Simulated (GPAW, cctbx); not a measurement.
# What bonds do to a routine refinement of Si₃N₄

Si₃N₄ (space group P6₃/m, No. 176); a = 7.684 Å and c = 2.937 Å. X-ray intensities were simulated from a PBE density from GPAW (a 550 eV cutoff and 3 × 3 × 6 k-points), with known thermal motion and noise (60,000 counts for the strongest reflection, and 1 % on top), and then refined in cctbx with spherical atoms, as is usual. The goodness of fit tells how far the misfit exceeds the noise, for three ranges of the data; d is the spacing of the reflecting planes.

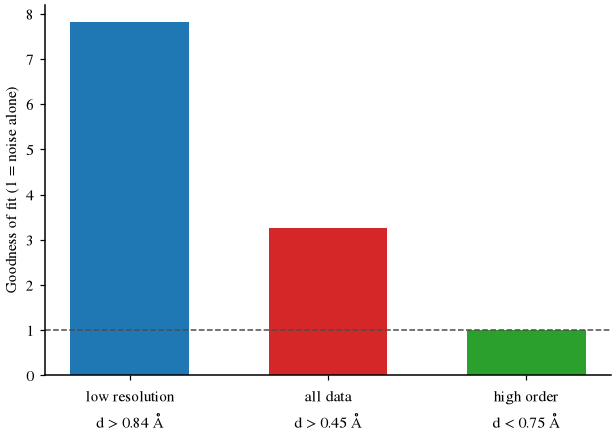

With the low-resolution data alone the goodness of fit is 7.8, with the high-order data 1.0. The shared and shifted outer electrons show at low angles; at high angles the cores do nearly all of the scattering, and they stay spherical. In all three fits the displacement parameters stay within 5 % or three standard uncertainties of the true ones.

Wall times of the underlying runs (Si3N4), on shared hosts:

| program | run | level | atoms | k-mesh | cutoff | hardware | runs | wall time |
| --- | --- | --- | --- | --- | --- | --- | --- | --- |
| GPAW | SCF and density | PBE | 14 | 6×3×3 | 550 eV | 4 MPI ranks of Intel Xeon Platinum 8259CL at 2.50GHz (Skylake/Cascade Lake) | 1 | 28 s |
| cctbx | simulated reflections | – | – | – | – | 1 thread of Intel Xeon Platinum 8259CL at 2.50GHz (Skylake/Cascade Lake) | 1 | 0.31 s |
| cctbx | refinement | – | – | – | – | 1 thread of Intel Xeon Platinum 8259CL at 2.50GHz (Skylake/Cascade Lake) | 3 | 0.36 to 0.38 s each |

Each time is that of one step. Some steps read the files of earlier runs, which need not all be listed here.
